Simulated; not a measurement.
# Two runs on Bi3H8

System: Bi3H8 (P4mm, 11 atoms in the cell).
Method of run A: DFT, PBE, plane waves, PAW, no spin polarisation.

The structure was made by a generator, so it may or may not be a known phase. Text and figures count atoms from 1; the logs count them from 0 in places.

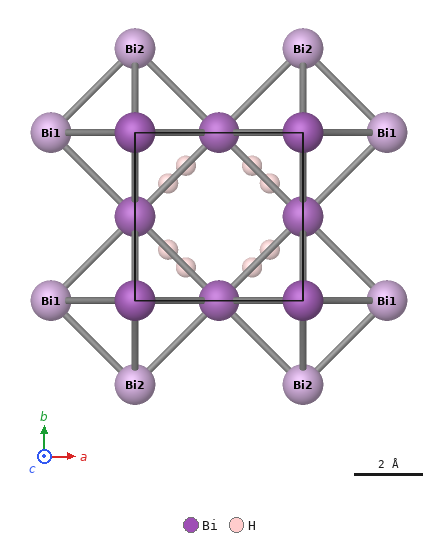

Fig. 1: The structure (ball-and-stick view of the cell of the calculation, along the c axis; neighbours outside the cell are drawn fainter; atoms are numbered from 1 in the order of the input). Near neighbours in the crystal (not all of them lie inside the picture): Bi has 6 Bi at 3.16 to 3.53 Å; Bi has 4 Bi at 3.16 Å; H has 1 H at 0.74 Å.

**Input file, run A**
```yaml
crystal:
  lattice:
    - [4.9961032775, 0.0, 0.0]
    - [0.0, 4.9961032775, 0.0]
    - [0.0, 0.0, 10.1322510299]
  atoms:
    - { symbol: Bi, position: [0.5, 0.0, 0.4879195869] }
    - { symbol: Bi, position: [0.0, 0.5, 0.4879195869] }
    - { symbol: Bi, position: [0.0, 0.0, 0.6791204103] }
    - { symbol: H, position: [0.6971757184, 0.1974213096, 0.0647863045] }
    - { symbol: H, position: [0.3028242816, 0.8025786904, 0.0647863045] }
    - { symbol: H, position: [0.8025786904, 0.6971757184, 0.0647863045] }
    - { symbol: H, position: [0.1974213096, 0.3028242816, 0.0647863045] }
    - { symbol: H, position: [0.6971757184, 0.8025786904, 0.0647863045] }
    - { symbol: H, position: [0.3028242816, 0.1974213096, 0.0647863045] }
    - { symbol: H, position: [0.8025786904, 0.3028242816, 0.0647863045] }
    - { symbol: H, position: [0.1974213096, 0.6971757184, 0.0647863045] }
basis:
  ecutwfc: 420
kpoints:
  mp_grid: { grid: [8, 8, 4] }
hamiltonian:
  xc: pbe
scf:
  occupations: { method: gaussian, width: 0.1 }
  mixing: { algorithm: broyden, beta: 0.7, ndim: 2 }
output:
  forces: true
  eigenvalues: true
  stress: true
accuracy: high
```

Launched with:
```bash
dft run input.yaml --threads 1 --pin off --max-ram 2560MiB --backend cpu --events-out ev --progress --plain --runs-dir out
```

Hardware: 1 thread of Arm Neoverse V2, 24 GiB of memory available, shared host.

**Output, shortened to warnings, some set-up lines, iterations and results (run A)**
```
Basis set: ecut = 420 eV, 4957 PW (Γ), exchange–correlation on 80×80×160 points (8 copies of the dense FFT grid, shifted against one another)
Symmetry: 8 space group operations
k-points: 45 of 256 (time reversal used)
Initial density: superposition of atomic densities (neutral atoms: chi_scale 0, normalization atom), corrected by the library's trained network
[...]
SCF iter   1: F=—  HF=-37315.303220 eV  |F-HF|=—  |Δ(HF+E_count)|=         —  Δρ=1.82e-3  dr2=3.11e-2  ethr=1.77e-3  ⟨swp⟩=10.1  Hψ=9667  notcnv=0  defer=60
SCF iter   2: F=—  HF=-37315.292308 eV  |F-HF|=—  |Δ(HF+E_count)|=   1.09e-2  Δρ=8.58e-4  dr2=3.35e-3  ethr=5.86e-5  ⟨swp⟩=2.1  Hψ=3356  notcnv=0  defer=231  κ⁻¹=1.0e0(r=1)
SCF iter   3: F=—  HF=-37315.292454 eV  |F-HF|=—  |Δ(HF+E_count)|=   1.46e-4  Δρ=3.37e-4  dr2=6.17e-4  ethr=6.32e-6  ⟨swp⟩=2.0  Hψ=2654  notcnv=0  defer=231  κ⁻¹=1.5e-1(r=2)
SCF iter   4: F=—  HF=-37315.292408 eV  |F-HF|=—  |Δ(HF+E_count)|=   4.67e-5  Δρ=1.24e-4  dr2=7.83e-5  ethr=1.16e-6  ⟨swp⟩=2.0  Hψ=2631  notcnv=0  defer=231  κ⁻¹=1.1e-1(r=2)
SCF iter   5: F=—  HF=-37315.292510 eV  |F-HF|=—  |Δ(HF+E_count)|=   1.03e-4  Δρ=4.59e-5  dr2=1.48e-5  ethr=1.48e-7  ⟨swp⟩=2.0  Hψ=1654  notcnv=0  defer=231  κ⁻¹=1.0e-1(r=2)
SCF iter   6: F=—  HF=-37315.292511 eV  |F-HF|=—  |Δ(HF+E_count)|=   5.36e-7  Δρ=1.27e-5  dr2=1.02e-6  ethr=2.79e-8  ⟨swp⟩=2.0  Hψ=1885  notcnv=0  defer=231  κ⁻¹=1.9e-1(r=2)
SCF iter   7: F=—  HF=-37315.292511 eV  |F-HF|=—  |Δ(HF+E_count)|=   1.51e-8  Δρ=5.30e-6  dr2=1.22e-7  ethr=1.92e-9  ⟨swp⟩=2.6  Hψ=2174  notcnv=0  defer=231  κ⁻¹=6.1e-2(r=2)
SCF iter   8: F=-37315.292511 eV  HF=-37315.292511 eV  |F-HF|=1.89e-10  |Δ(HF+E_count)|=   3.50e-8  Δρ=2.26e-6  dr2=2.38e-8  ethr=1.89e-10  ⟨swp⟩=14.7  Hψ=9972  notcnv=0  …
SCF iter   9: F=—  HF=-37315.292511 eV  |F-HF|=—  |Δ(HF+E_count)|=   7.80e-9  Δρ=9.01e-7  dr2=3.07e-9  ethr=4.50e-11  ⟨swp⟩=3.0  Hψ=2569  notcnv=0  κ⁻¹=1.2e-1(r=2)
SCF iter  10: F=—  HF=-37315.292511 eV  |F-HF|=—  |Δ(HF+E_count)|=   2.18e-9  Δρ=3.48e-7  dr2=6.08e-10  ethr=5.79e-12  ⟨swp⟩=2.0  Hψ=1720  notcnv=0  κ⁻¹=7.7e-2(r=2)
SCF iter  11: F=-37315.292511 eV  HF=-37315.292511 eV  |F-HF|=1.46e-11  |Δ(HF+E_count)|=  2.26e-10  Δρ=1.02e-7  dr2=5.75e-11  ethr=1.00e-12  ⟨swp⟩=4.1  Hψ=6495  notcnv=0
SCF 1 converged in 11 iterations: F = -37315.292511 eV  dr2 = 5.75e-11
SCF converged after 11 iterations
Stability not checked: this state was not tested for a lower state beside it, because the mixer in use, unlike msr1, does not test its closes by its own steps (another_mixer; see scf.mixing.algorithm and scf.lower_state_search)
Free energy (F): -37315.292511 eV
Harris-Foulkes:  -37315.292511 eV  (|F-HF|=1.46e-11)
Internal energy: -37315.280654 eV  (E = F + TS)
E sigma→0 (E₀):  -37315.286582 eV
Entropy (-TS):   -0.011857 eV (-1.078 meV/atom)
Fermi energy:    2.338543 eV
--- Per-component energies (eV) ---
  E_band       = -690.749169
  E_kinetic    = 1013.454596
  E_local      = -8616.393440  (includes V_loc(G=0)·N_el)
  E_nonlocal   = 1692.126298
  E_hartree    = 3302.315420
  E_xc         = -522.466548
  E_vxc        = -520.622591  (∫ρ·V_xc dr)
  E_paw        = -31994.021410  (= ΣΔE_a)
  E_vpaw       = -863.933014  (= ΣTr[D̂ρ^β])
  E_aug_tail   = -0.011459  (compensation charges beyond the density's cutoff)
  E_ewald      = -2190.284111
  E_smearing   = -0.011857  (= −TS)
  E_closure    = 0.000000  (closes the sum)
  Σ components = -37315.292511   (vs F -37315.292511, Δ=0.00e0)
--- Forces (eV/Å), atoms counted from 1 ---
  atom   1  Bi    -0.00000000     0.00000000    -0.00138568
  atom   2  Bi     0.00000000     0.00000000    -0.00138568
  atom   3  Bi     0.00000000     0.00000000     0.00259387
  atom   4  H     -0.00296498    -0.00394747     0.00002261
  atom   5  H      0.00296498     0.00394747     0.00002261
  atom   6  H      0.00394747    -0.00296498     0.00002261
  atom   7  H     -0.00394747     0.00296498     0.00002261
  atom   8  H     -0.00296498     0.00394747     0.00002261
  atom   9  H      0.00296498    -0.00394747     0.00002261
  atom  10  H      0.00394747     0.00296498     0.00002261
  atom  11  H     -0.00394747    -0.00296498     0.00002261
  max |Σ_I F_I| component: 3.43e-6 eV/Å
--- Stress (GPa, compression-positive) ---
       -0.014151       0.000000      -0.000000
        0.000000      -0.014151       0.000000
       -0.000000       0.000000       0.026735
  P = ⅓ Tr σ = -0.0005 GPa (-0.005 kbar)
```

For run B the input was changed thus:
```diff
+  symmetry: { detect: false }
+  xc_grid: 1
-  mixing: { algorithm: broyden, beta: 0.7, ndim: 2 }
-accuracy: high
```

Predict how the results change.

The free energy of run B is 0.01 meV per atom lower, which comes mainly from the change of cutoff or grids; a solver setting shouldn't move a converged energy. The SCF takes 7 iterations against 11. The irreducible k-points go from 45 to 132. On the same kind of shared host run B took about 2.3 times as long.

**Output, shortened to warnings, some set-up lines, iterations and results (run B)**
```
Basis set: ecut = 420 eV, 4957 PW (Γ)
Symmetry: 1 space group operations
k-points: 132 of 256 (time reversal used)
Initial density: superposition of atomic densities (neutral atoms: chi_scale 0, normalization atom), corrected by the library's trained network
[...]
SCF iter   1: F=—  HF=-37315.303473 eV  |F-HF|=—  |Δ(HF+E_count)|=         —  Δρ=1.82e-3  dr2=3.11e-2  ethr=1.77e-3  ⟨swp⟩=10.2  Hψ=28416  notcnv=0  defer=200
SCF iter   2: F=—  HF=-37315.293166 eV  |F-HF|=—  |Δ(HF+E_count)|=   1.03e-2  Δρ=1.12e-3  dr2=3.53e-3  ethr=5.87e-5  ⟨swp⟩=2.0  Hψ=10228  notcnv=0  defer=774
SCF iter   3: F=—  HF=-37315.293014 eV  |F-HF|=—  |Δ(HF+E_count)|=   1.52e-4  Δρ=5.89e-4  dr2=1.40e-3  ethr=6.66e-6  ⟨swp⟩=2.0  Hψ=7747  notcnv=0  defer=774
SCF iter   4: F=—  HF=-37315.292590 eV  |F-HF|=—  |Δ(HF+E_count)|=   4.24e-4  Δρ=1.31e-4  dr2=8.41e-5  ethr=2.65e-6  ⟨swp⟩=2.0  Hψ=7646  notcnv=0  defer=774
SCF iter   5: F=—  HF=-37315.292656 eV  |F-HF|=—  |Δ(HF+E_count)|=   6.65e-5  Δρ=4.14e-5  dr2=1.23e-5  ethr=1.59e-7  ⟨swp⟩=2.2  Hψ=7519  notcnv=0  defer=774
SCF iter   6: F=—  HF=-37315.292655 eV  |F-HF|=—  |Δ(HF+E_count)|=   9.95e-7  Δρ=1.37e-5  dr2=1.02e-6  ethr=2.33e-8  ⟨swp⟩=2.0  Hψ=7732  notcnv=0  defer=774
SCF iter   7: F=-37315.292655 eV  HF=-37315.292655 eV  |F-HF|=9.56e-9  |Δ(HF+E_count)|=   1.88e-7  Δρ=2.77e-6  dr2=2.40e-8  ethr=1.89e-10  ⟨swp⟩=13.8  Hψ=33286  notcnv=0
SCF 1 converged in 7 iterations: F = -37315.292655 eV  dr2 = 2.40e-8
SCF converged after 7 iterations
Free energy (F): -37315.292655 eV
Harris-Foulkes:  -37315.292655 eV  (|F-HF|=9.56e-9)
Internal energy: -37315.280798 eV  (E = F + TS)
E sigma→0 (E₀):  -37315.286726 eV
Entropy (-TS):   -0.011857 eV (-1.078 meV/atom)
Fermi energy:    2.338603 eV
--- Per-component energies (eV) ---
  E_band       = -690.746526
  E_kinetic    = 1013.454947
  E_local      = -8616.393479  (includes V_loc(G=0)·N_el)
  E_nonlocal   = 1692.126807
  E_hartree    = 3302.314898
  E_xc         = -522.466788
  E_vxc        = -520.622701  (∫ρ·V_xc dr)
  E_paw        = -31994.021614  (= ΣΔE_a)
  E_vpaw       = -863.933321  (= ΣTr[D̂ρ^β])
  E_aug_tail   = -0.011459  (compensation charges beyond the density's cutoff)
  E_ewald      = -2190.284111
  E_smearing   = -0.011857  (= −TS)
  E_closure    = 0.000000  (closes the sum)
  Σ components = -37315.292655   (vs F -37315.292655, Δ=0.00e0)
--- Forces (eV/Å), atoms counted from 1 ---
  atom   1  Bi    -0.00000001    -0.00000001    -0.00141004
  atom   2  Bi     0.00000002     0.00000002    -0.00141009
  atom   3  Bi    -0.00000000    -0.00000001     0.00237478
  atom   4  H     -0.00288436    -0.00385845     0.00004716
  atom   5  H      0.00288329     0.00385741     0.00004715
  atom   6  H      0.00385823    -0.00288398     0.00004719
  atom   7  H     -0.00385814     0.00288417     0.00004719
  atom   8  H     -0.00288400     0.00385826     0.00004718
  atom   9  H      0.00288421    -0.00385819     0.00004719
  atom  10  H      0.00385724     0.00288314     0.00004716
  atom  11  H     -0.00385830    -0.00288421     0.00004716
  max |Σ_I F_I| component: 6.80e-5 eV/Å
--- Stress (GPa, compression-positive) ---
       -0.013776      -0.000000      -0.000000
       -0.000000      -0.013776      -0.000000
       -0.000000      -0.000000       0.026839
  P = ⅓ Tr σ = -0.0002 GPa (-0.002 kbar)
```

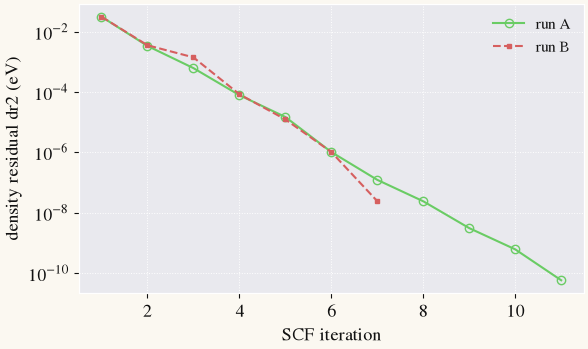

Fig. 2: Convergence of the two runs: density residual dr2 against the SCF iteration. Run A takes 11 iterations in all, and run B takes 7.

**The two runs side by side**

```csv
quantity,run A,run B
outcome,converged,converged
free energy per atom (eV),−3392.2993,−3392.2993
"energy per atom, smearing taken to zero (eV)",−3392.2988,−3392.2988
gap on the mesh (eV),0.00,0.00
pressure (GPa),0.00,0.00
largest force (eV/Å),0.005,0.005
SCF iterations,11,7
irreducible k-points,45,132
plane waves at Γ,4957,4957
wall time (shared host),36 s,81 s
```

For both runs: Spin–orbit coupling is left out, which matters for Bi.
